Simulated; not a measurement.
F₂SZn₂

Input file:

```
crystal:
  periodic: [false, false, false]
  atoms:
    - {symbol: Zn, position_ang: [1.095641, -1.131570, -0.268931]}
    - {symbol: Zn, position_ang: [-1.137720, 1.120671, -0.053981]}
    - {symbol: S, position_ang: [-0.208254, -0.053985, -1.598054]}
    - {symbol: F, position_ang: [2.170819, -2.031013, 0.763616]}
    - {symbol: F, position_ang: [-1.920496, 2.095897, 1.157360]}
basis:
  gaussian: {orbitals: def2-TZVP, initial_orbitals: start.molden}
hamiltonian: {xc: pbe0, dispersion: d4}
scf: {omitted_lower_state_checks: [starts]}
output: {orbitals: {seedname: orbitals}}
```

Run with:

```sh
dft run in.yaml --threads 4 --pin off --events-out ev --progress --plain --max-ram 3916MiB
```

Geometry: PBE0-D4/def2-SVP.

Method: RKS PBE0-D4/def2-TZVP.

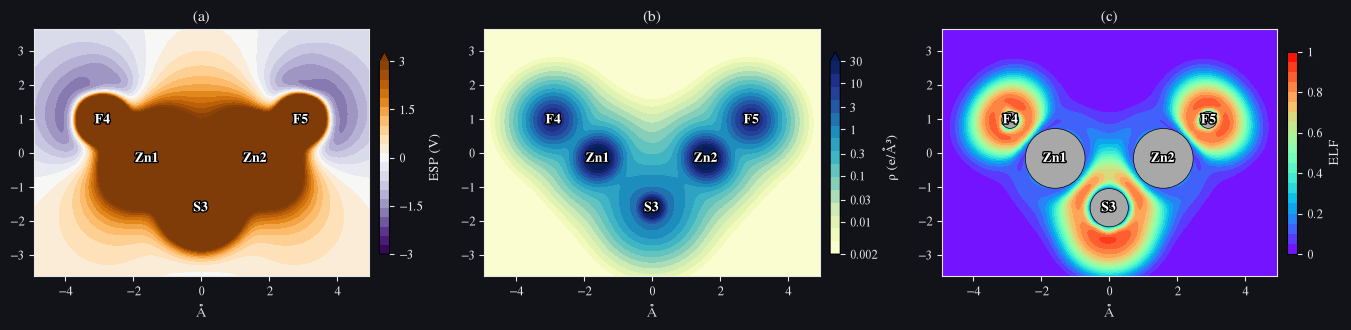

Figure 1. (a) electrostatic potential; (b) electron density; (c) electron localisation function on the molecular plane. Grey discs cover the atomic cores in the ELF map.

Q: What does the map show?

A: Atoms in the plane: Zn, S and F. Zn–F (1.74 Å): the density is about 0.92 e/Å³ at the midpoint; the ELF peaks at about 0.80 in the valence shell of F, 0.5 Å from its nucleus, and is about 0.15 at the midpoint. Zn–S (2.15 Å): ρ is about 0.69 e/Å³ halfway; the ELF peaks at about 0.80 in the valence shell of S, 0.9 Å from its nucleus, and is about 0.55 at the midpoint. The ELF also peaks beside S3, F4 and F5, away from the bonds: lone-pair regions. In this plane, outside the dense part of the molecule, the potential is most negative (−1.8 V) near F4 and F5.

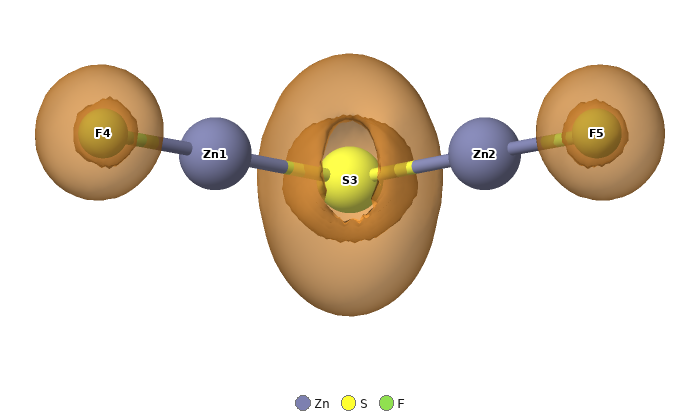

Figure 2. Isosurface of the ELF at 0.75 (orange), seen from one side. Core shells and regions of very low density are left out.

Q: Identify the bonds, lone pairs and shells in this picture.

A: The ELF exceeds this value in two regions wrapped around F (the valence shell of each) and one region wrapped around S (its valence shell).

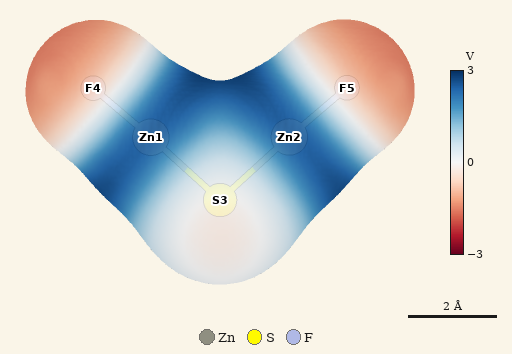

Figure 3. The molecular electrostatic potential painted on the density surface at 0.002 e/bohr³, seen across its widest extent; the colour scale runs from red (negative) to blue (positive).

Q: Describe the electrostatic potential map.

A: The most negative region (about −1.5 V) lies over F4 and F5, the most positive (about +2.8 V) over Zn1 and Zn2.

Time and hardware: the PBE0-D4/def2-TZVP single point behind this (5 atoms in its input) needed 2.4 s of wall time on 4 threads of Intel Xeon 6975P-C. The host was shared with other jobs. The program was a development build.
